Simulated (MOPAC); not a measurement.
**Run report: GeH₂SCl, single-point calculation**

- system: GeH₂SCl, multiplicity 2
- method: AM1, ROHF (MOPAC 23.2.5)

The geometry was optimised with AM1.

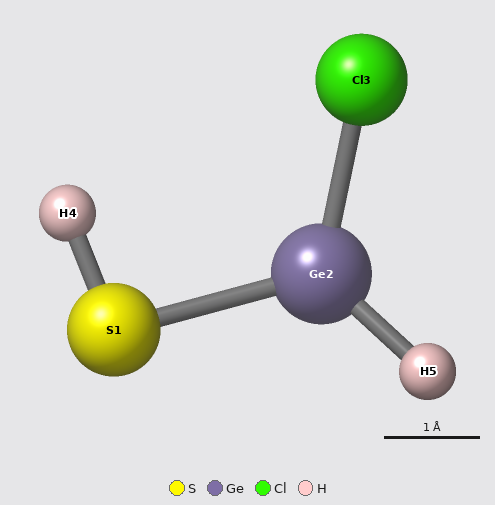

*The structure (ball-and-stick view, seen on its broad side; atoms are numbered from 1 in the order of the input). Sticks mark near contacts.*

**Key numbers**

| quantity | value |
| --- | --- |
| outcome | converged |
| heat of formation | −16.36 kcal/mol |
| basis functions | 14 |
| dipole moment | 0.35 D |
| hardware | 1 thread of Arm Neoverse N1, 98 GiB of memory available, shared host |
| peak memory | 0.072 GiB |

**Notes**

MOPAC's energies along a path are heats of formation.

**Input (input.mop)**
```
AM1 RHF 1SCF CHARGE=0 OPEN(1,1) DOUBLET THREADS=1 AUX(PRECISION=6)
energy of ClGeH2S

S     -1.622853 +1     0.335181 +1     0.251645 +1
Ge     0.515602 +1    -0.440217 +1     0.380000 +1
Cl     1.714692 +1    -0.049901 +1    -1.309454 +1
H     -1.639083 +1     0.475607 +1    -1.066315 +1
H      1.221588 +1    -0.518614 +1     1.764397 +1
```

Launch command:
```bash
mopac input.mop
```

**What the program printed**
```
MOPAC v23.2.5
AM1 CALCULATION RESULTS

 *  AM1        - The AM1 Hamiltonian to be used
 *  DOUBLET    - SPIN STATE DEFINED AS A DOUBLET
 *  RHF        - RESTRICTED HARTREE-FOCK CALCULATION
 *
 *
 *
 *                 CHARGE ON SYSTEM = 0
 *
 *
 *
 *  OPEN(M,N)  - THERE ARE 1 ELECTRONS IN 1 LEVELS
 *  1SCF       - DO 1 SCF AND THEN STOP
 *  THREADS=1  - MULTI-THREADING NOT USED
 *  AUX        - OUTPUT AUXILIARY INFORMATION
AM1 RHF 1SCF CHARGE=0 OPEN(1,1) DOUBLET THREADS=1 AUX(PRECISION=6)
 energy of ClGeH2S

   ATOM   CHEMICAL          X               Y               Z
  NUMBER   SYMBOL      (ANGSTROMS)     (ANGSTROMS)     (ANGSTROMS)

     1       S         -1.62285300  *   0.33518100  *   0.25164500  *
     2      Ge          0.51560200  *  -0.44021700  *   0.38000000  *
     3      Cl          1.71469200  *  -0.04990100  *  -1.30945400  *
     4       H         -1.63908300  *   0.47560700  *  -1.06631500  *
     5       H          1.22158800  *  -0.51861400  *   1.76439700  *

          CARTESIAN COORDINATES

    NO.       ATOM           X           Y           Z

     1         S         -1.6229      0.3352      0.2516
     2        Ge          0.5156     -0.4402      0.3800
     3        Cl          1.7147     -0.0499     -1.3095
     4         H         -1.6391      0.4756     -1.0663
     5         H          1.2216     -0.5186      1.7644

           Empirical Formula: H2 S Ge Cl  =     5 atoms

      MOLECULAR POINT GROUP   :   C1

 DOUBLET STATE CALCULATION

      THERE ARE    9 DOUBLY FILLED LEVELS

      RHF CALCULATION, NO. OF DOUBLY OCCUPIED LEVELS = 9

                       NO. OF SINGLY OCCUPIED LEVELS =    1

 -------------------------------------------------------------------------------
 AM1 RHF 1SCF CHARGE=0 OPEN(1,1) DOUBLET THREADS=1 AUX(PRECISION=6)
 energy of ClGeH2S

     1SCF WAS SPECIFIED, SO BFGS WAS NOT USED
     SCF FIELD WAS ACHIEVED

                              AM1 CALCULATION

          FINAL HEAT OF FORMATION =        -16.35533 KCAL/MOL =     -68.43072 KJ/MOL

          COSMO AREA              =        120.88 SQUARE ANGSTROMS
          COSMO VOLUME            =        111.47 CUBIC ANGSTROMS

          IONIZATION POTENTIAL    =          9.137042 EV          STATE:   1 DOUBLET A
          HOMO (SOMO) LUMO (EV)   =      -10.280 ( -5.942) -1.808
          NO. OF FILLED LEVELS    =          9
          AND NO. OF OPEN LEVELS  =          1
          MOLECULAR WEIGHT        =        142.1188         POINT GROUP:  C1

          MOLECULAR DIMENSIONS (Angstroms)

            Atom       Atom       Distance
            H     5    H     4     4.14546
           Cl     3    S     1     3.45788
           Ge     2    S     1     0.33861

          SCF CALCULATIONS        =          1

          WALL-CLOCK TIME         =      0.016 SECONDS
          COMPUTATION TIME        =      0.011 SECONDS

   ATOM   CHEMICAL          X               Y               Z
  NUMBER   SYMBOL      (ANGSTROMS)     (ANGSTROMS)     (ANGSTROMS)

     1       S         -1.62285300  *   0.33518100  *   0.25164500  *
     2      Ge          0.51560200  *  -0.44021700  *   0.38000000  *
     3      Cl          1.71469200  *  -0.04990100  *  -1.30945400  *
     4       H         -1.63908300  *   0.47560700  *  -1.06631500  *
     5       H          1.22158800  *  -0.51861400  *   1.76439700  *

                             CARTESIAN COORDINATES

   1    S       -1.622853000     0.335181000     0.251645000
   2   Ge        0.515602000    -0.440217000     0.380000000
   3   Cl        1.714692000    -0.049901000    -1.309454000
   4    H       -1.639083000     0.475607000    -1.066315000
   5    H        1.221588000    -0.518614000     1.764397000

           Empirical Formula: H2 S Ge Cl  =     5 atoms

      MOLECULAR POINT GROUP   :   C1

                  EIGENVALUES
 -36.93227 -19.45375 -15.20615 -14.71927 -13.57216 -12.81705 -12.62880 -11.69471
 -10.28030  -5.94205  -1.80771  -0.91619   0.47767   1.21752

              NET ATOMIC CHARGES AND DIPOLE CONTRIBUTIONS

  ATOM NO.   TYPE          CHARGE      No. of ELECS.   s-Pop       p-Pop
    1          S          -0.152393        6.1524     1.91614     4.23626
    2         Ge           0.294774        3.7052     0.90947     2.79576
    3         Cl          -0.244751        7.2448     1.98110     5.26365
    4          H           0.071423        0.9286     0.92858
    5          H           0.030947        0.9691     0.96905
 DIPOLE           X         Y         Z       TOTAL
 POINT-CHG.    -0.479    -0.724     1.790     1.989
 HYBRID         0.394     0.465    -1.578     1.691
 SUM           -0.085    -0.259     0.212     0.345

          ATOMIC ORBITAL ELECTRON POPULATIONS

     Atom    s        px        py        pz
    1  S   1.91614   1.32236   1.78182   1.13208
    2 Ge   0.90947   0.80071   1.13757   0.85748
    3 Cl   1.98110   1.77275   1.92565   1.56525
    4  H   0.92858
    5  H   0.96905

 *                    *
 * JOB ENDED NORMALLY *
 *                    *

 TOTAL JOB TIME:             0.02 SECONDS

 == MOPAC DONE ==
```
